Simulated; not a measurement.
## Electronic structure of CHSi (SMILES C#[Si]) (doublet) in real space

Input file:

```
crystal:
  periodic: [false, false, false]
  atoms:
    - {symbol: C, position_ang: [0.000000, 0.000000, -0.201334]}
    - {symbol: Si, position_ang: [0.000000, 0.000000, 1.488715]}
    - {symbol: H, position_ang: [0.000000, 0.000000, -1.287382]}
basis:
  gaussian:
    orbitals: def2-TZVPD
magnetization:
  spin_polarized: true
  initial_magnetization: 1
hamiltonian:
  xc: {name: PBE0}
output: {forces: true, orbitals: {seedname: orbitals}}
```

Launched as:

```sh
dft run input.yaml --threads 1 --pin off --max-ram 2610MiB --events-out events.jsonl --progress --plain --runs-dir runs
```

Geometry: PBE0-D3(BJ)/pcseg-1.

Computed with an electronic-structure code, isolated molecule in a Gaussian basis; Kohn-Sham density functional theory, functional PBE0.

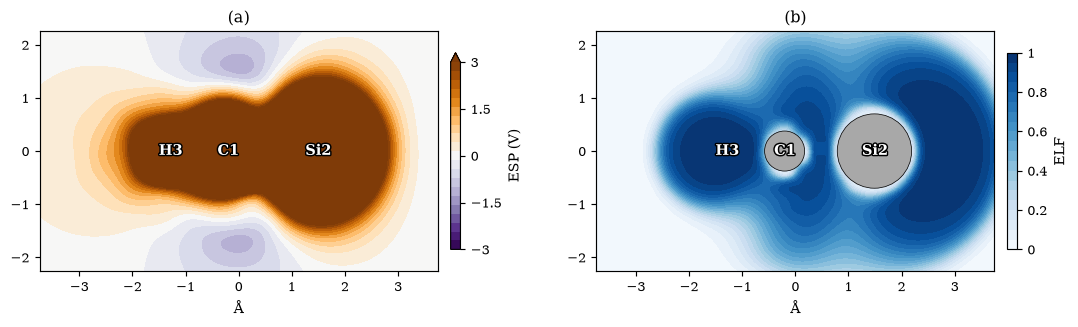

Figure 1. (a) electrostatic potential; (b) ELF on a plane that holds the molecular axis. Grey discs cover the atomic cores in the ELF map.

Question: Read the bonding off the picture.

Answer: Atoms in the plane: C, Si and H. C–Si (1.69 Å): the ELF peaks at about 0.90 between the atoms: a covalent bond. C–H (1.09 Å): the ELF climbs to about 1 towards the hydrogen, as it does in any bond to H: a covalent bond by its length. The ELF also peaks beside Si2, away from the bonds: non-bonding electrons, paired or unpaired. In this plane, outside the dense part of the molecule, the potential is most negative (−1.2 V) near C1.

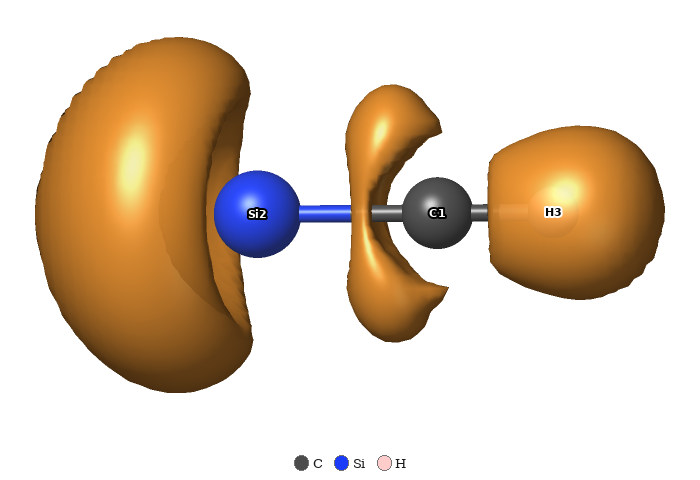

Figure 2. Isosurface of the electron localisation function at 0.85 (orange), seen from one side. Core shells and regions of very low density are left out.

Question: What do the ELF domains correspond to?

Answer: At this value the surface marks out one region between bonded C–Si atoms (shared pairs), one region around a hydrogen nucleus and one lobe on Si, pointing away from the bonds (non-bonding electrons).

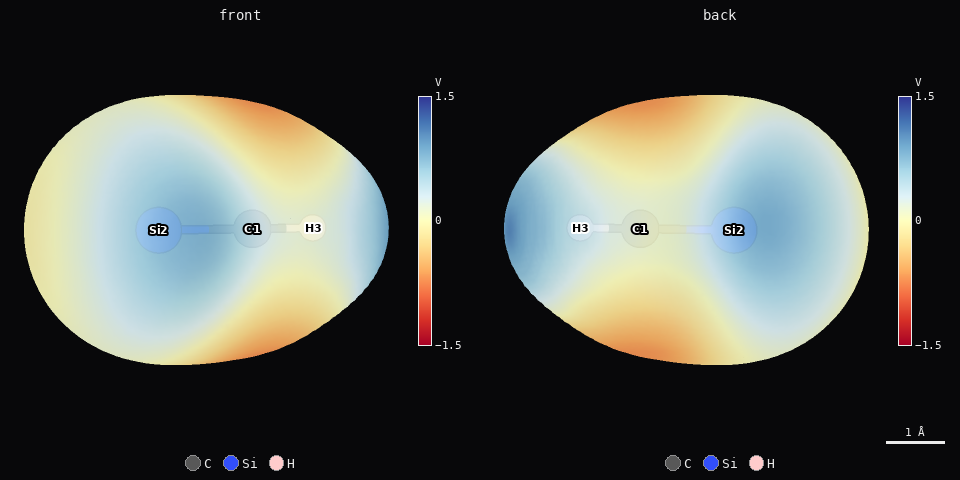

Figure 3. The molecular electrostatic potential painted on the density surface at 0.001 e/bohr³, seen from the front and from behind; the colour scale runs from red (negative) to blue (positive).

Question: Which sites attract a positive test charge, and which a negative one?

Answer: A positive charge is drawn to the negative regions and a negative charge to the positive ones. The most negative region (about −0.7 V) lies over C1 and Si2, the most positive (about +1.0 V) over H3.

Question: What dipole moment does the calculation give?

Answer: Its dipole moment is 0.09 D.

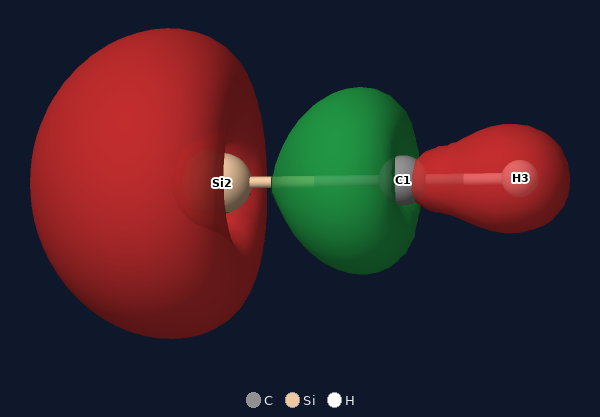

Figure 4. The HOMO−1 (β) at ±0.15 Å⁻³ᐟ² (green and red are the two phases), seen from one side.

Question: Where does this orbital lie, and at what energy?

Answer: By Hirshfeld shares it lies mainly on Si2 (about 80 %) and C1 (about 15 %); it is of σ type. Its energy is −8.18 eV.

Timing: the run behind this (3 atoms in its input) took 23 s of wall time on one thread of Intel Xeon at 2.5 GHz (Skylake/Cascade Lake). The host was shared, and the program was a development build.
